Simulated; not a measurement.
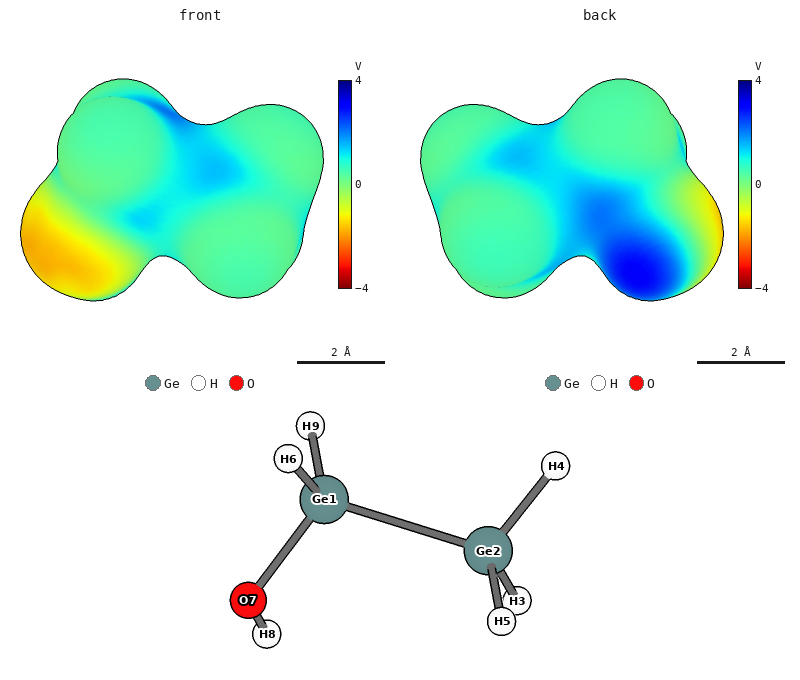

Ge2H6O. The molecular electrostatic potential painted on the density surface at 0.004 e/bohr³, seen from the front and from behind; red is negative and blue positive. The bare structure is drawn below in the same view.

Computed with an electronic-structure code, RKS PBE-D4/def2-SVP.

```json
{"atom": "Ge", "x (Å)": "0.4337", "y (Å)": "-0.0626", "z (Å)": "-0.1282"}
{"atom": "Ge", "x (Å)": "1.0228", "y (Å)": "0.0274", "z (Å)": "2.2430"}
{"atom": "H", "x (Å)": "-0.2555", "y (Å)": "-0.1282", "z (Å)": "3.1121"}
{"atom": "H", "x (Å)": "2.0084", "y (Å)": "-1.1105", "z (Å)": "2.6242"}
{"atom": "H", "x (Å)": "1.6770", "y (Å)": "1.3906", "z (Å)": "2.5873"}
{"atom": "H", "x (Å)": "1.6456", "y (Å)": "0.2353", "z (Å)": "-1.0455"}
{"atom": "O", "x (Å)": "-0.7220", "y (Å)": "1.2741", "z (Å)": "-0.5266"}
{"atom": "H", "x (Å)": "-1.5193", "y (Å)": "1.2137", "z (Å)": "0.0318"}
{"atom": "H", "x (Å)": "-0.1884", "y (Å)": "-1.4467", "z (Å)": "-0.4974"}
```

**Describe the electrostatic potential map.**

The most negative region (about −1.7 V) lies over O7, the most positive (about +2.9 V) over H8. O7 is a likely acceptor of a hydrogen bond.

Cost: the PBE-D4/def2-SVP relaxation behind this (9 atoms in its input) needed 12 s on 4 threads of AMD EPYC 7B13 (Zen 3), with a peak memory of 0.19 GiB. Launch command: `dft run input.yaml --threads 4 --pin off --max-ram 5120MiB --backend cpu --events-out ev --progress --plain --runs-dir out`. The host was shared, so the time is rough. The program was a development build.
